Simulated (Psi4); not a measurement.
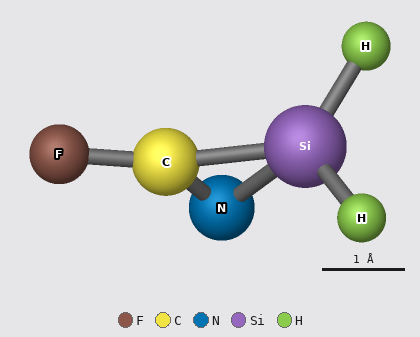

The input geometry (ball-and-stick view, seen at a tilt).

## Single-point calculation of CH₂FNSi (charge +1)

System: CH₂FNSi, charge +1, multiplicity 2.
Method: M06-2X/cc-pVDZ, UKS (Psi4 1.11).

The geometry is that of the parent species in another charge or spin state. The geometry comes from this level: PBE0-D4/def2-TZVP.

### The input (calc.dat)
```
memory 1.6 GB

molecule {
  1 2
  F      1.423100    -1.608300     0.851500
  C      0.513000    -0.815400     0.333600
  N     -0.624100    -1.110900    -0.124500
  Si    -0.284400     0.654600    -0.233900
  H      0.001700     1.243400    -1.557500
  H     -0.987300     1.572700     0.684600
  units angstrom
  symmetry c1
}

set {
  basis cc-pVDZ
  reference uks
  puream true
  scf_type pk
  dft_radial_points 75
  dft_spherical_points 302
  maxiter 100
}

E = energy('m06-2x')
print_variables()
```

Run as:
```bash
psi4 calc.dat calc.out -n 1
```

### What the program printed
```
Psi4 1.11 release

   => Loading Basis Set <=

    Name: CC-PVDZ
    Role: ORBITAL
    Keyword: BASIS

         ---------------------------------------------------------
                                   SCF
                              UKS Reference
                        1 Threads,   1525 MiB Core
         ---------------------------------------------------------

  ==> Geometry <==

    Molecular point group: c1
    Full point group: C1

    Geometry (in Angstrom), charge = 1, multiplicity = 2:

       Center              X                  Y                   Z               Mass
    ------------   -----------------  -----------------  -----------------  -----------------
         F            1.216372159353    -1.145008408328     0.704642703464    18.998403162730
         C            0.306272159353    -0.352108408328     0.186742703464    12.000000000000
         N           -0.830827840647    -0.647608408328    -0.271357296536    14.003074004430
         SI          -0.491127840647     1.117891591672    -0.380757296536    27.976926534650
         H           -0.205027840647     1.706691591672    -1.704357296536     1.007825032230
         H           -1.194027840647     2.035991591672     0.537742703464     1.007825032230

  Running in c1 symmetry.

  Rotational constants: A =      0.69687  B =      0.14223  C =      0.12345 [cm^-1]
  Rotational constants: A =  20891.73433  B =   4264.07339  C =   3701.07599 [MHz]
  Nuclear repulsion =  147.154559357075527

  Charge       = 1
  Multiplicity = 2
  Electrons    = 37
  Nalpha       = 19
  Nbeta        = 18

  ==> Algorithm <==

  SCF Algorithm Type is PK.
  DIIS enabled.
  MOM disabled.
  Fractional occupation disabled.
  Guess Type is SAD.
  Energy threshold   = 1.00e-06
  Density threshold  = 1.00e-06
  Integral threshold = 1.00e-12

  ==> Primary Basis <==

  Basis Set: CC-PVDZ
    Blend: CC-PVDZ
    Number of shells: 32
    Number of basis functions: 70
    Number of Cartesian functions: 74
    Spherical Harmonics?: true
    Max angular momentum: 2

  ==> DFT Potential <==

   => LibXC <=

    Version 7.1.2

   => Composite Functional: M06-2X <=

    Deriv               =              1
    GGA                 =           TRUE
    Meta                =           TRUE

    Exchange Hybrid     =           TRUE
    MP2 Hybrid          =          FALSE

   => Exchange Functionals <=

    1.0000   XC_HYB_MGGA_X_M06_2X

   => Exact (HF) Exchange <=

    0.5400               HF

   => Correlation Functionals <=

    1.0000   XC_MGGA_C_M06_2X

   => LibXC Density Thresholds  <==

    XC_MGGA_C_M06_2X:  1.00E-12
    XC_HYB_MGGA_X_M06_2X:  1.00E-15

   => Molecular Quadrature <=

    Radial Scheme          =       TREUTLER
    Pruning Scheme         =           NONE
    Nuclear Scheme         =       TREUTLER

    Blocking Scheme        =         OCTREE
    BS radius alpha        =              1
    Pruning alpha          =              1
    Radial Points          =             75
    Spherical Points       =            302
    Total Points           =         130114
    Total Blocks           =           1049
    Max Points             =            256
    Max Functions          =             70
    Weights Tolerance      =       1.00E-15

  ==> Integral Setup <==

  Using in-core PK algorithm.
   Calculation information:
      Number of atoms:                   6
      Number of AO shells:              32
      Number of primitives:            126
      Number of atomic orbitals:        74
      Number of basis functions:        70

      Integral cutoff                 1.00e-12
      Number of threads:                 1

  Performing in-core PK
  Using 6177710 doubles for integral storage.
  We computed 135911 shell quartets total.
  Whereas there are 139656 unique shell quartets.

  ==> DiskJK: Disk-Based J/K Matrices <==

    J tasked:                  Yes
    K tasked:                  Yes
    wK tasked:                  No
    Memory [MiB]:              553
    Schwarz Cutoff:          1E-12

  Cached 100.0% of DFT collocation blocks in 0.577 [GiB].

  Minimum eigenvalue in the overlap matrix is 5.7675034019E-03.
  Reciprocal condition number of the overlap matrix is 1.3254887628E-03.
    Using symmetric orthogonalization.

  ==> Pre-Iterations <==

  SCF Guess: Superposition of Atomic Densities via on-the-fly atomic UHF (no occupation information).

   -------------------------
    Irrep   Nso     Nmo
   -------------------------
     A         70      70
   -------------------------
    Total      70      70
   -------------------------

  ==> Iterations <==

                        Total Energy        Delta E     RMS |[F,P]|

   @UKS iter SAD:  -482.92637417370992   -4.82926e+02   0.00000e+00
   @UKS iter   1:  -482.81465858161175    1.11716e-01   5.32367e-03 DIIS/ADIIS
   @UKS iter   2:  -482.71543231449726    9.92263e-02   8.68369e-03 DIIS/ADIIS
   @UKS iter   3:  -482.88018063940075   -1.64748e-01   5.86718e-04 DIIS/ADIIS
   @UKS iter   4:  -482.88112295204451   -9.42313e-04   4.10989e-04 DIIS/ADIIS
   @UKS iter   5:  -482.88148362560628   -3.60674e-04   1.48805e-04 DIIS/ADIIS
   @UKS iter   6:  -482.88160220631534   -1.18581e-04   6.41694e-05 DIIS
   @UKS iter   7:  -482.88165401631346   -5.18100e-05   3.31096e-05 DIIS
   @UKS iter   8:  -482.88167613537200   -2.21191e-05   9.83939e-06 DIIS
   @UKS iter   9:  -482.88167808275409   -1.94738e-06   2.59170e-06 DIIS
   @UKS iter  10:  -482.88167818335916   -1.00605e-07   1.27456e-06 DIIS
   @UKS iter  11:  -482.88167820785071   -2.44916e-08   5.47815e-07 DIIS
  Energy and wave function converged.

  ==> Post-Iterations <==

   Electrons on quadrature grid:
      Nalpha   =   18.9999975384 ; deviation = -2.462e-06
      Nbeta    =   17.9999974942 ; deviation = -2.506e-06
      Ntotal   =   36.9999950326 ; deviation = -4.967e-06

   @Spin Contamination Metric:   5.172223485E-03
   @S^2 Expected:                7.500000000E-01
   @S^2 Observed:                7.551722235E-01
   @S   Expected:                5.000000000E-01
   @S   Observed:                5.000000000E-01

    Orbital Energies [Eh]
    ---------------------

    Alpha Occupied:

       1A    -67.353918     2A    -25.560155     3A    -15.105892
       4A    -10.971803     5A     -5.881762     6A     -4.193496
       7A     -4.189743     8A     -4.185810     9A     -1.661345
      10A     -1.374124    11A     -0.973278    12A     -0.936102
      13A     -0.846098    14A     -0.830741    15A     -0.808447
      16A     -0.724391    17A     -0.715657    18A     -0.637949
      19A     -0.634419

    Alpha Virtual:

      20A     -0.247693    21A     -0.237534    22A     -0.149545
      23A     -0.125683    24A     -0.072460    25A     -0.060630
      26A      0.068280    27A      0.083459    28A      0.089415
      29A      0.137458    30A      0.144206    31A      0.178981
      32A      0.206444    33A      0.260935    34A      0.289285
      35A      0.303347    36A      0.382572    37A      0.418927
      38A      0.437891    39A      0.534903    40A      0.613688
      41A      0.613873    42A      0.663954    43A      0.708253
      44A      0.735555    45A      0.919589    46A      0.935011
      47A      0.984346    48A      1.077851    49A      1.103789
      50A      1.129139    51A      1.240896    52A      1.242966
      53A      1.324031    54A      1.351182    55A      1.465322
      56A      1.553583    57A      1.646400    58A      1.671512
      59A      1.713766    60A      1.844353    61A      1.907992
      62A      2.017989    63A      2.046846    64A      2.323361
      65A      2.407956    66A      3.387106    67A      3.387414
      68A      3.623736    69A      3.706150    70A      3.964597

    Beta Occupied:

       1A    -67.352658     2A    -25.558033     3A    -15.098317
       4A    -10.970133     5A     -5.881486     6A     -4.190044
       7A     -4.189661     8A     -4.185378     9A     -1.653873
      10A     -1.348116    11A     -0.956288    12A     -0.900315
      13A     -0.841887    14A     -0.803118    15A     -0.781941
      16A     -0.714182    17A     -0.696992    18A     -0.632400

    Beta Virtual:

      19A     -0.412516    20A     -0.231271    21A     -0.217192
      22A     -0.138014    23A     -0.124708    24A     -0.070445
      25A     -0.048481    26A      0.067699    27A      0.079968
      28A      0.085418    29A      0.148023    30A      0.151201
      31A      0.180126    32A      0.206362    33A      0.259994
      34A      0.291414    35A      0.315766    36A      0.380871
      37A      0.424815    38A      0.443412    39A      0.556318
      40A      0.620458    41A      0.621434    42A      0.668022
      43A      0.711224    44A      0.742690    45A      0.928911
      46A      0.945615    47A      0.988761    48A      1.090759
      49A      1.115677    50A      1.131144    51A      1.243094
      52A      1.247486    53A      1.330356    54A      1.354756
      55A      1.467903    56A      1.565707    57A      1.654568
      58A      1.689182    59A      1.722945    60A      1.850547
      61A      1.924118    62A      2.031668    63A      2.059810
      64A      2.332866    65A      2.424139    66A      3.389802
      67A      3.390212    68A      3.627219    69A      3.712488
      70A      3.966839

    Final Occupation by Irrep:
              A
    DOCC [    18 ]
    SOCC [     1 ]
    NA   [    19 ]
    NB   [    18 ]

  @UKS Final Energy:  -482.88167820785071

   => Energetics <=

    Nuclear Repulsion Energy =            147.1545593570755273
    One-Electron Energy =                -948.4835804409865432
    Two-Electron Energy =                 339.4787760475273330
    DFT Exchange-Correlation Energy =     -21.0314331714670217
    Empirical Dispersion Energy =           0.0000000000000000
    VV10 Nonlocal Energy =                  0.0000000000000000
    Total Energy =                       -482.8816782078507117

  UHF NO Occupations:
  HONO-2 :   17  A 1.9992619
  HONO-1 :   18  A 1.9986542
  HONO-0 :   19  A 1.0000000
  LUNO+0 :   20  A 0.0013458
  LUNO+1 :   21  A 0.0007381
  LUNO+2 :   22  A 0.0002447
  LUNO+3 :   23  A 0.0001076

Computation Completed

Properties will be evaluated at   0.000000,   0.000000,   0.000000 [a0]

Properties computed using the SCF density matrix

 Multipole Moments:

 ------------------------------------------------------------------------------------
     Multipole            Electronic (a.u.)      Nuclear  (a.u.)        Total (a.u.)
 ------------------------------------------------------------------------------------

 L = 1.  Multiply by 2.5417464519 to convert [e a0] to [Debye]
 Dipole X            :          2.0445233           -2.4673359           -0.4228126
 Dipole Y            :         -3.2262485            4.6150523            1.3888037
 Dipole Z            :          1.3755118           -1.7659061           -0.3903943
 Magnitude           :                                                    1.5033144

 ------------------------------------------------------------------------------------

	total time  =         14 seconds =       0.23 minutes

  Variable Map:
  ----------------------------------------------------------------------------
  "CURRENT ENERGY"              =>    -482.881678207851
  "CURRENT REFERENCE ENERGY"    =>    -482.881678207851
  "DD SOLVATION ENERGY"         =>       0.000000000000
  "DFT FUNCTIONAL TOTAL ENERGY" =>    -482.881678207851
  "DFT TOTAL ENERGY"            =>    -482.881678207851
  "DFT VV10 ENERGY"             =>       0.000000000000
  "DFT XC ENERGY"               =>     -21.031433171467
  "GRID ELECTRONS ALPHA"        =>      18.999997538404
  "GRID ELECTRONS BETA"         =>      17.999997494191
  "GRID ELECTRONS TOTAL"        =>      36.999995032595
  "NUCLEAR REPULSION ENERGY"    =>     147.154559357076
  "ONE-ELECTRON ENERGY"         =>    -948.483580440987
  "PCM POLARIZATION ENERGY"     =>       0.000000000000
  "PE ENERGY"                   =>       0.000000000000
  "SCF ITERATION ENERGY"        =>    -482.881678207851
  "SCF ITERATIONS"              =>      11.000000000000
  "SCF TOTAL ENERGY"            =>    -482.881678207851
  "TWO-ELECTRON ENERGY"         =>     339.478776047527
  "XC GRID RADIAL POINTS"       =>      75.000000000000
  "XC GRID SPHERICAL POINTS"    =>     302.000000000000
  "XC GRID TOTAL POINTS"        =>  130114.000000000000

  Array Variable Map:
  ----------------------------------------------------------------------------
  "CURRENT DIPOLE"              =>      -0.422812636323 ... -0.390394303285 1 by 3
  "SCF DIPOLE"                  =>      -0.422812636323 ... -0.390394303285 1 by 3
  "SCF TOTAL ENERGIES"          =>    -482.926374173710 ... -482.881678207851 1 by 12

    Psi4 run time: 0:00:14.46
```

### Key numbers

- outcome: converged
- total energy: −482.881678 hartree
- basis functions: 70
- ⟨S²⟩: 0.755
- hardware: 1 thread of Intel Xeon @ 2.60GHz (Ice Lake), 24 GiB of memory available, shared host
- wall time: 16 s
- peak memory: 0.94 GiB
